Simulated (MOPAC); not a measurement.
# SiHICl2 (SMILES Cl[SiH](Cl)I) at PM6-D3

Aim: the vertical ionisation energy of SiHICl2 at PM6-D3, from 2 runs. 

The calculation is run with MOPAC 23.2.5.

14 further runs of the same task are left out: 1 that didn't finish, 13 set aside as unsound or not needed.

### 1 Starting point

SiHICl2 has 5 atoms, charge 0, and is taken as a singlet. SMILES: `Cl[SiH](Cl)I`. The shape was relaxed beforehand at PM6-D3.

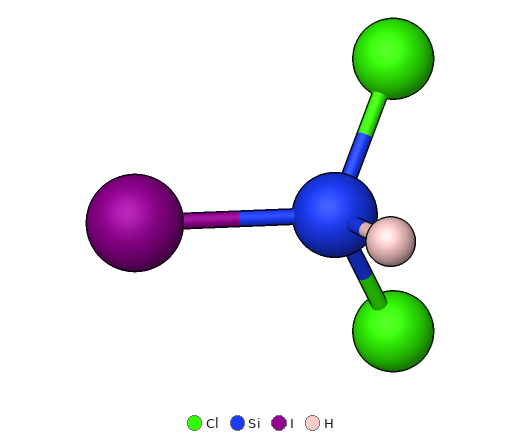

The structure, seen from a chosen angle (chlorine green, silicon blue, iodine purple, hydrogen pink).

### 2 The harmonic vibrations at PM6-D3

Contents of mol.mop:

```
PM6-D3 FORCE THERMO AUX(PRECISION=6) THREADS=1
Cl2HISi

Cl     0.753767 1     0.308908 1     1.871794 1
Si     0.048626 1    -0.062694 1    -0.008501 1
Cl     1.224703 1     0.936896 1    -1.345908 1
I     -2.293566 1     0.326721 1    -0.275317 1
H      0.286135 1    -1.481660 1    -0.250640 1
```

Started as:

```
$ mopac mol.mop
```

mol.out:

```text
MOPAC v23.2.5
PM6-D3 CALCULATION RESULTS
[...]
           Empirical Formula: H Cl2 Si I  =     5 atoms
      MOLECULAR POINT GROUP   :   Cs
[...]
 DIPOLE           X         Y         Z       TOTAL
 POINT-CHG.     0.272    -0.377     1.769     1.829
 HYBRID        -0.031     0.044    -1.250     1.252
 SUM            0.240    -0.333     0.519     0.662
          GRADIENT NORM =   0.02187
[...]
          ZERO POINT ENERGY       7.566 KCAL/MOL
[...]
 FREQUENCY           119.78         Cl1 -- Si2         +35.0% ( 63.9%)      0.1%
[...]
 FREQUENCY           121.06         Si2 -- I 4         +30.4% (155.1%)      0.0%
[...]
 FREQUENCY           531.14         Cl1 -- Si2         +32.0% ( 83.7%)     85.3%
[...]
 FREQUENCY           739.46         Si2 -- H 5         +96.5% ( 99.4%)      0.1%
[...]
 FREQUENCY           748.74         Si2 -- H 5         +93.2% ( 99.2%)      0.0%
[...]
 FREQUENCY          2134.24         Si2 -- H 5         +99.6% (100.0%)    100.0%
[...]
   TEMP. (K)   PARTITION FUNCTION   H.O.F.    ENTHALPY  HEAT CAPACITY ENTROPY
                                   KCAL/MOL   CAL/MOLE    CAL/K/MOL  CAL/K/MOL
 298.00  VIB.     0.1592D+02                  1949.5822    11.4996    12.0419
         ROT.     0.6989D+06                   888.2803     2.9808    29.7231
         INT.     0.1113D+08                  2837.8625    14.4804    41.7650
         TRA.     0.3304D+28                  1480.4672     4.9680    42.1581
         TOT.                      -76.912    4318.3297    19.4485    83.9231
 200.00  VIB.     0.5189D+01                   933.8687     9.0349     7.9415
         ROT.     0.3843D+06                   596.1613     2.9808    28.5344
[...]
           FORCE CONSTANT IN CARTESIAN COORDINATES (Millidynes/A)
    ATOM   CHEMICAL       X               Y               Z
   NUMBER   SYMBOL  FORCE CONSTANT  FORCE CONSTANT  FORCE CONSTANT
      1      Cl        2.366180        0.165725        0.175111
      2      Si        3.168854        3.023588        2.845014
      3      Cl        0.361450        2.170454        0.175111
      4       I        0.330112        0.498425        0.600115
      5       H        0.492540        0.655949        2.093412
[...]
 * JOB ENDED NORMALLY *
[...]
```

Wall time 0.24 s (1 thread of Intel Xeon Platinum 8259CL at 2.50GHz (Skylake/Cascade Lake), shared host).

### 3 The doublet cation: the energy at PM6-D3

Contents of input.mop:

```
PM6-D3 CHARGE=1 UHF DOUBLET DISP 1SCF AUX(PRECISION=6) T=10M THREADS=1
Cl2HISi

Cl 0.753767 1 0.308908 1 1.871794 1
Si 0.048626 1 -0.062694 1 -0.008501 1
Cl 1.224703 1 0.936896 1 -1.345908 1
I -2.293566 1 0.326721 1 -0.275317 1
H 0.286135 1 -1.481660 1 -0.250640 1
```

Started as:

```
$ mopac input.mop
```

input.out:

```text
MOPAC v23.2.5
PM6-D3 CALCULATION RESULTS
[...]
           Empirical Formula: H Cl2 Si I  =     5 atoms
      MOLECULAR POINT GROUP   :   Cs
[...]
     SCF FIELD WAS ACHIEVED
[...]
                              SUM =        146.42513 KCAL/MOL = FINAL HEAT OF FORMATION
          TOTAL ENERGY            =       -837.76777 EV
          ELECTRONIC ENERGY       =      -1917.51000 EV
          CORE-CORE REPULSION     =       1079.74223 EV
          COSMO AREA              =        142.48 SQUARE ANGSTROMS
          COSMO VOLUME            =        138.14 CUBIC ANGSTROMS
          IONIZATION POTENTIAL    =         15.468774 EV
          ALPHA SOMO LUMO (EV)    =        -15.652 -6.595
          BETA  SOMO LUMO (EV)    =        -15.469 -9.150
          NO. OF ALPHA ELECTRONS  =         13
          NO. OF BETA  ELECTRONS  =         12
          MOLECULAR WEIGHT        =        226.9039         POINT GROUP:  Cs
[...]
                             CARTESIAN COORDINATES
   1   Cl        0.753767000     0.308908000     1.871794000
   2   Si        0.048626000    -0.062694000    -0.008501000
   3   Cl        1.224703000     0.936896000    -1.345908000
   4    I       -2.293566000     0.326721000    -0.275317000
   5    H        0.286135000    -1.481660000    -0.250640000
           Empirical Formula: H Cl2 Si I  =     5 atoms
      MOLECULAR POINT GROUP   :   Cs
[...]
              NET ATOMIC CHARGES AND DIPOLE CONTRIBUTIONS
  ATOM NO.   TYPE          CHARGE      No. of ELECS.   s-Pop       p-Pop       d-Pop
    1         Cl          -0.076796        7.0768     1.99468     5.07946     0.00265
    2         Si           0.657690        3.3423     1.10832     1.49245     0.74154
    3         Cl          -0.076837        7.0768     1.99468     5.07950     0.00265
    4          I           0.448884        6.5511     1.89177     4.65600     0.00334
    5          H           0.047060        0.9529     0.95294
 DIPOLE           X         Y         Z       TOTAL
 POINT-CHG.    -0.815    -2.032    -0.516     2.249
 HYBRID        -1.000     0.975     0.044     1.397
 SUM           -1.815    -1.057    -0.471     2.152
[...]
                    (S**2)  =    0.761247
[...]
 * JOB ENDED NORMALLY *
[...]
```

Run time: 0.18 s. Hardware: 1 thread of Intel Xeon Platinum 8259CL at 2.50GHz (Skylake/Cascade Lake), shared host.

### 4 Results

Level: PM6-D3.

| quantity | value |
| --- | --- |
| run 2, PM6-D3: heat of formation | -76.9 kcal/mol |
| run 2, PM6-D3: lowest harmonic wavenumber | 120 cm⁻¹ |
| run 2, PM6-D3: highest harmonic wavenumber | 2134 cm⁻¹ |
| run 2, PM6-D3: zero-point energy | 31.7 kJ/mol |
| doublet cation: total energy | -30.78740 Eh |
| doublet cation: HOMO energy (over α and β) | -15.47 eV |
| doublet cation: LUMO energy (over α and β) | -9.15 eV |
| doublet cation: dispersion energy | -8.22 kJ/mol |
| doublet cation: heat of formation | 146.4 kcal/mol |
| doublet cation: ⟨S²⟩ | 0.761 |
| vertical ionisation energy (to the doublet cation) | 9.685 eV |

What this shows: The vertical ionisation energy comes to 9.68 eV (223 kcal/mol). All 9 modes (run 2, PM6-D3) are real, so the shape is a minimum at this level.
